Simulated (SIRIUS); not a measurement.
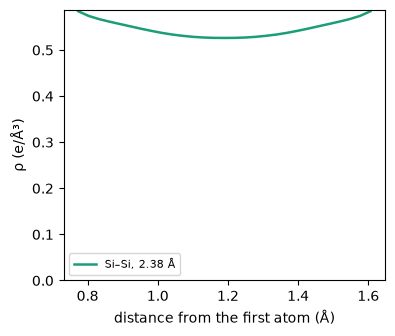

Figure 1: Si. Electron density along straight lines between neighbouring atoms. The curves leave out the atomic cores.

Space group P6/mmm; a generated structure, not necessarily the stable one.

Theory: SIRIUS, Kohn-Sham DFT of a periodic cell, PBE, all-electron FP-LAPW.

The calculation treats all electrons.

Input file:

```
{
  "control": {
    "processing_unit": "cpu",
    "std_evp_solver_name": "lapack",
    "gen_evp_solver_name": "lapack",
    "verbosity": 2,
    "print_forces": true,
    "ortho_rf": true,
    "use_second_variation": true,
    "rmt_max": 3.0,
    "num_bands_to_print": 19,
    "save_wf": true
  },
  "parameters": {
    "electronic_structure_method": "full_potential_lapwlo",
    "xc_functionals": ["XC_GGA_X_PBE", "XC_GGA_C_PBE"],
    "core_relativity": "dirac",
    "valence_relativity": "iora",
    "num_fv_states": 19,
    "smearing": "fermi_dirac",
    "smearing_width": 0.0018374661,
    "pw_cutoff": 20,
    "gk_cutoff": 3.61,
    "lmax_apw": 10,
    "lmax_rho": 8,
    "lmax_pot": 8,
    "num_mag_dims": 0,
    "auto_rmt": 0,
    "ngridk": [8, 8, 10],
    "shiftk": [0, 0, 0],
    "num_dft_iter": 80,
    "energy_tol": 1e-07,
    "density_tol": 1e-05,
    "use_symmetry": true
  },
  "settings": {"tol_ne": 1e-10},
  "iterative_solver": {"type": "exact"},
  "mixer": {"type": "anderson", "beta": 0.5, "max_history": 8},
  "unit_cell": {
    "lattice_vectors": [[7.7874668733, 0.0, 0.0], [-3.893723988, 6.7441490799, 0.0], [0.0, 0.0, 5.0168260184]],
    "atom_types": ["Si"],
    "atom_files": {"Si": "Si.json"},
    "atoms": {"Si": [[0.33333, 0.66667, 0.5], [0.66667, 0.33333, 0.5]]}
  }
}
```

Run with:

```sh
OMP_NUM_THREADS=1 sirius.scf --input=sirius_start.json --output=start.json
OMP_NUM_THREADS=1 sirius.scf --input=sirius.json --output=output.json --task=1
```

Below, planes, directions and counts refer to the conventional cell (a = 4.12 Å, b = 4.12 Å, c = 2.65 Å, α = 90.00°, β = 90.00°, γ = 120.00°).

What can be read from the curves?

Si–Si (2.38 Å): ρ is about 0.53 e/Å³ halfway.

The PBE single point behind this (2 atoms in its input) took 1.9 min on one thread of Arm Neoverse V1. The host was shared with other jobs, which can slow a run.
